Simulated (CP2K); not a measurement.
**CH6BNO2 (SMILES OBNCO) at PBE/DZVP-MOLOPT-SR-GTH (core potential)**

Aim: the energy change on altering one bond length of CH6BNO2 at PBE/DZVP-MOLOPT-SR-GTH (core potential), from 2 runs. 

Program for the calculation: CP2K 2026.2.

## 1. The structure to begin with

CH6BNO2: 11 atoms, total charge 0, spin state singlet. As SMILES, `OBNCO`. The coordinates come from a PBE0-D4/def2-TZVP relaxation. This is a higher conformer, about 10 kJ/mol above the lowest found by a separate search.

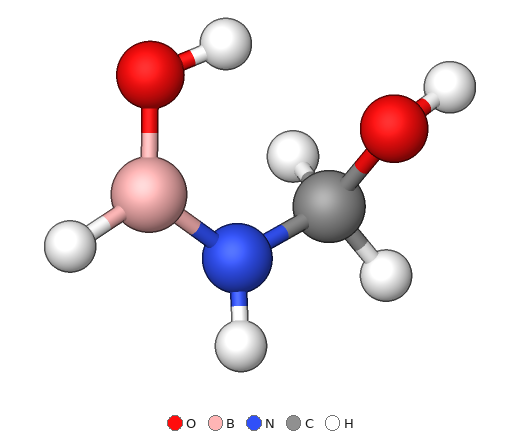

The structure, seen from a chosen angle (oxygen red, boron pink, nitrogen blue, carbon grey, hydrogen white).

## 2. A single-point energy at PBE/DZVP-MOLOPT-SR-GTH (core potential)

The input, qs.inp:

```
&GLOBAL
    PROJECT_NAME qs
    RUN_TYPE ENERGY
    PRINT_LEVEL MEDIUM
&END

&FORCE_EVAL
    METHOD QUICKSTEP
    &DFT
        BASIS_SET_FILE_NAME BASIS_MOLOPT
        POTENTIAL_FILE_NAME GTH_POTENTIALS
        CHARGE 0
        MULTIPLICITY 1
        # Quickstep
        &QS
            METHOD GPW
            EPS_DEFAULT 1.0E-10
        &END
        &MGRID
            CUTOFF 400
            REL_CUTOFF 50
            NGRIDS 4
        &END
        &POISSON
            PERIODIC NONE
            POISSON_SOLVER MULTIPOLE
        &END
        &SCF
            SCF_GUESS ATOMIC
            EPS_SCF 1.0E-06
            MAX_SCF 150
            ADDED_MOS 10
            &DIAGONALIZATION
                ALGORITHM STANDARD
            &END
            &MIXING
                METHOD BROYDEN_MIXING
                ALPHA 0.3
                NBUFFER 4
            &END
        &END
        &XC
            &XC_FUNCTIONAL PBE
            &END
        &END
        # extra output
        &PRINT
            &MOMENTS
                PERIODIC F
                REFERENCE COM
                MAX_MOMENT 1
            &END
            &MO ON
                ENERGIES T
                OCCUPATION_NUMBERS T
                NDIGITS 6
                &EACH
                    QS_SCF 0
                &END
                ADD_LAST NUMERIC
            &END
            &HIRSHFELD OFF
            &END
        &END
    &END
    # structure
    &SUBSYS
        &CELL
            ABC [angstrom] 8.9 10.8 11.8
            PERIODIC NONE
        &END
        &COORD
            O     -0.365300     1.867300     0.524000
            B     -0.151000     0.776300     1.310700
            N      0.041300    -0.514500     0.761600
            C     -0.074500    -0.827100    -0.621300
            O      0.833500    -0.016400    -1.360600
            H     -0.145900     1.684700    -0.397300
            H     -0.135500     0.915900     2.499600
            H      0.344000    -1.265700     1.354800
            H     -1.095800    -0.629000    -0.978300
            H      0.142100    -1.890000    -0.774600
            H      0.672700    -0.158500    -2.298200
        &END
        &TOPOLOGY
            &CENTER_COORDINATES
            &END
        &END
        &KIND O
            BASIS_SET DZVP-MOLOPT-SR-GTH-q6
            POTENTIAL GTH-PBE-q6
        &END
        &KIND B
            BASIS_SET DZVP-MOLOPT-SR-GTH-q3
            POTENTIAL GTH-PBE-q3
        &END
        &KIND N
            BASIS_SET DZVP-MOLOPT-SR-GTH-q5
            POTENTIAL GTH-PBE-q5
        &END
        &KIND C
            BASIS_SET DZVP-MOLOPT-SR-GTH-q4
            POTENTIAL GTH-PBE-q4
        &END
        &KIND H
            BASIS_SET DZVP-MOLOPT-SR-GTH-q1
            POTENTIAL GTH-PBE-q1
        &END
    &END
&END
```

Started as:

```
OMP_NUM_THREADS=1 cp2k.psmp -i qs.inp > qs.out 2>&1
```

Output:

```text
CP2K| version string:                                       CP2K version 2026.2
[...]
 GLOBAL| Method name                                                        CP2K
[...]
 GLOBAL| Run type                                                         ENERGY
[...]
 DFT| Spin restricted Kohn-Sham (RKS) calculation                            RKS
 DFT| Multiplicity                                                             1
[...]
 DFT| Charge                                                                   0
[...]
 FUNCTIONAL| PBE:
 QS| Method:                                                                 GPW
[...]
 QS| Density cutoff [a.u.]:                                                200.0
[...]
 QS| Relative density cutoff [a.u.]:                                        25.0
[...]
                             - Atoms:                                         11
[...]
                             - Spherical basis functions:                     95
[...]
 Number of electrons:                                                         30
[...]
     1 NoMix/Diag. 0.30E+00    1.4     1.18435624       -53.3681018078 -5.34E+01
[...]
    23 Broy./Diag. 0.30E+00    1.8     0.00000100       -54.1407661673 -1.55E-06
  *** SCF run converged in    23 steps ***
[...]
  Overlap energy of the core charge distribution:               0.00000363853091
  Self energy of the core charge distribution:               -135.76032366141973
  Core Hamiltonian energy:                                     40.63155366613157
  Hartree energy:                                              55.60444641200862
  Exchange-correlation energy:                                -14.61644622256998
  Total energy:                                               -54.14076616731863
[...]
                     Mulliken Population Analysis
 #  Atom  Element  Kind  Atomic population                           Net charge
       1     O        1          6.234312                             -0.234312
       2     B        2          3.037069                             -0.037069
       3     N        3          5.014840                             -0.014840
       4     C        4          4.109875                             -0.109875
       5     O        1          6.232914                             -0.232914
       6     H        5          0.868595                              0.131405
       7     H        5          0.935522                              0.064478
       8     H        5          0.891169                              0.108831
       9     H        5          0.910168                              0.089832
      10     H        5          0.912914                              0.087086
      11     H        5          0.852622                              0.147378
 # Total charge                             30.000000                  0.000000
[...]
  Dipole moment [Debye]
    X= -0.2788681E+00 Y= -0.2969584E+01 Z= -0.2299339E+01  Total=      3.7660527
 ENERGY| Total FORCE_EVAL ( QS ) energy [hartree]            -54.140766167318631
[...]
```

It took 41 s on 1 thread of Arm Neoverse V1, shared host; peak memory 1.3 GiB.

## 3. The distorted shape

The input, calc.inp:

```
&GLOBAL
    PROJECT calc
    RUN_TYPE ENERGY
    PRINT_LEVEL MEDIUM
&END GLOBAL

&FORCE_EVAL
    METHOD Quickstep
    &DFT
        BASIS_SET_FILE_NAME BASIS_MOLOPT
        POTENTIAL_FILE_NAME GTH_POTENTIALS
        &QS
            METHOD GPW
            EPS_DEFAULT 1.0E-10
        &END QS
        &MGRID
            CUTOFF 400
            REL_CUTOFF 50
            NGRIDS 4
        &END MGRID
        &POISSON
            PERIODIC NONE
            POISSON_SOLVER MULTIPOLE
        &END POISSON
        &SCF
            SCF_GUESS ATOMIC
            EPS_SCF 1.0E-06
            MAX_SCF 50
            &OT
                MINIMIZER DIIS
                PRECONDITIONER FULL_ALL
            &END OT
            &OUTER_SCF
                EPS_SCF 1.0E-06
                MAX_SCF 5
            &END OUTER_SCF
        &END SCF
        &XC
            &XC_FUNCTIONAL PBE
            &END XC_FUNCTIONAL
        &END XC
        &PRINT
            &MOMENTS
                PERIODIC F
                REFERENCE COM
                MAX_MOMENT 1
            &END MOMENTS
            &MO_CUBES
                NLUMO 3
                NHOMO -1
                WRITE_CUBE F
            &END MO_CUBES
            &HIRSHFELD OFF
            &END HIRSHFELD
        &END PRINT
    &END DFT
    &SUBSYS
        &CELL
            ABC 8.9 10.9 12.5
            PERIODIC NONE
        &END CELL
        &COORD
            O     -0.307397     2.023607     1.215481
            B     -0.093097     0.932607     2.002181
            N      0.099203    -0.358193     1.453081
            C     -0.074500    -0.827100    -0.621300
            O      0.833500    -0.016400    -1.360600
            H     -0.087997     1.841007     0.294181
            H     -0.077597     1.072207     3.191081
            H      0.401903    -1.109393     2.046281
            H     -1.095800    -0.629000    -0.978300
            H      0.142100    -1.890000    -0.774600
            H      0.672700    -0.158500    -2.298200
        &END COORD
        &TOPOLOGY
            &CENTER_COORDINATES
            &END CENTER_COORDINATES
        &END TOPOLOGY
        &KIND O
            BASIS_SET DZVP-MOLOPT-SR-GTH-q6
            POTENTIAL GTH-PBE-q6
        &END KIND
        &KIND B
            BASIS_SET DZVP-MOLOPT-SR-GTH-q3
            POTENTIAL GTH-PBE-q3
        &END KIND
        &KIND N
            BASIS_SET DZVP-MOLOPT-SR-GTH-q5
            POTENTIAL GTH-PBE-q5
        &END KIND
        &KIND C
            BASIS_SET DZVP-MOLOPT-SR-GTH-q4
            POTENTIAL GTH-PBE-q4
        &END KIND
        &KIND H
            BASIS_SET DZVP-MOLOPT-SR-GTH-q1
            POTENTIAL GTH-PBE-q1
        &END KIND
    &END SUBSYS
&END FORCE_EVAL
```

Started as:

```
OMP_NUM_THREADS=1 cp2k.psmp -i calc.inp > calc.out 2>&1
```

Output, shortened:

```text
CP2K| version string:                                       CP2K version 2026.2
[...]
 GLOBAL| Method name                                                        CP2K
[...]
 GLOBAL| Run type                                                         ENERGY
[...]
 DFT| Spin restricted Kohn-Sham (RKS) calculation                            RKS
 DFT| Multiplicity                                                             1
[...]
 DFT| Charge                                                                   0
[...]
 FUNCTIONAL| PBE:
 QS| Method:                                                                 GPW
[...]
 QS| Density cutoff [a.u.]:                                                200.0
[...]
 QS| Relative density cutoff [a.u.]:                                        25.0
[...]
                             - Atoms:                                         11
[...]
                             - Spherical basis functions:                     95
[...]
 Number of electrons:                                                         30
[...]
     1 OT DIIS     0.15E+00    1.6     0.17427593       -51.5400251276 -5.15E+01
[...]
    31 OT DIIS     0.15E+00    1.7     0.00000099       -54.0418943538 -1.04E-10
  *** SCF run converged in    31 steps ***
[...]
  Overlap energy of the core charge distribution:               0.00000362991366
  Self energy of the core charge distribution:               -135.76032366141973
  Core Hamiltonian energy:                                     40.04418821828678
  Hartree energy:                                              56.08783014648443
  Exchange-correlation energy:                                -14.41359268708615
  Total energy:                                               -54.04189435382100
[...]
                     Mulliken Population Analysis
 #  Atom  Element  Kind  Atomic population                           Net charge
       1     O        1          6.245884                             -0.245884
       2     B        2          2.985073                              0.014927
       3     N        3          5.247139                             -0.247139
       4     C        4          3.979457                              0.020543
[...]
  Dipole moment [Debye]
    X= -0.3093991E+00 Y= -0.3044463E+01 Z= -0.3599840E+01  Total=      4.7247575
[...]
 HOMO - LUMO gap [eV] :    2.764253
 ENERGY| Total FORCE_EVAL ( QS ) energy [hartree]            -54.041894353821000
[...]
```

It took 55 s on 1 thread of Arm Neoverse V1, shared host; peak memory 0.93 GiB.

## 4. Results

At PBE/DZVP-MOLOPT-SR-GTH (core potential):

| quantity | value |
| --- | --- |
| first shape: total energy | -54.14077 Eh |
| first shape: dipole moment | 3.77 D |
| first shape: HOMO energy | -6.17 eV |
| first shape: LUMO energy | 0.27 eV |
| first shape: HOMO–LUMO gap | 6.44 eV |
| distorted shape: total energy | -54.04189 Eh |
| distorted shape: dipole moment | 4.72 D |
| distorted shape: HOMO energy | -5.75 eV |
| distorted shape: LUMO energy | -2.98 eV |
| distorted shape: HOMO–LUMO gap | 2.76 eV |
| energy change with the N3–C4 bond stretched from 1.423 to 2.134 Å | 2.690 eV |

What this shows: With the N3–C4 bond stretched from 1.423 to 2.134 Å the energy rises by 2.69 eV (62 kcal/mol). The first shape isn't relaxed at this level, so the change isn't measured from a minimum.
